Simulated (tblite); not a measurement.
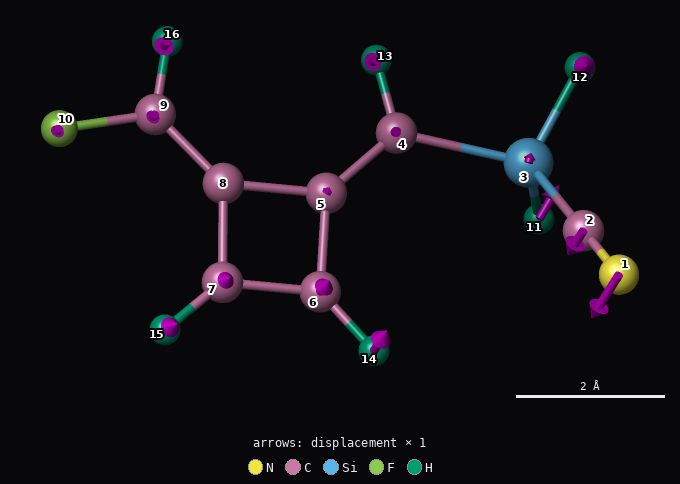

This is a relaxation of C7H6FNSi. The starting structure is drawn; purple arrows show the displacements, at their true length. The two geometries are superimposed by the best rigid fit.

Style: ball-and-stick. Shown at a tilt.

These are results of GFN2-xTB geometry optimisation, gas phase (tblite 0.8.0), not measurements. 

Q: Describe the change and its energy.

A: N1 moves most after the best rigid fit: 0.87 Å. Largest moves by element: N 0.87 Å, H 0.66 Å, C 0.51 Å, F 0.18 Å, Si 0.14 Å. Near-neighbour distances that change, for instance: C5–C8 1.420 → 1.497 Å, C5–C6 1.429 → 1.471 Å, Si3–C4 1.845 → 1.877 Å, N1–C2 1.175 → 1.146 Å. Among the angles between lasting bonds that change: H11–Si3–H12 106.0° → 112.7°, C2–Si3–H11 111.4° → 106.0°, C2–Si3–C4 113.9° → 109.5°. Among other motions, torsion angles change about Si3–C4 by about 30°. The energy falls by 8.21 kcal/mol in 131 geometry steps. The run took 1.7 s on 1 thread of Arm Neoverse N1 (shared host).
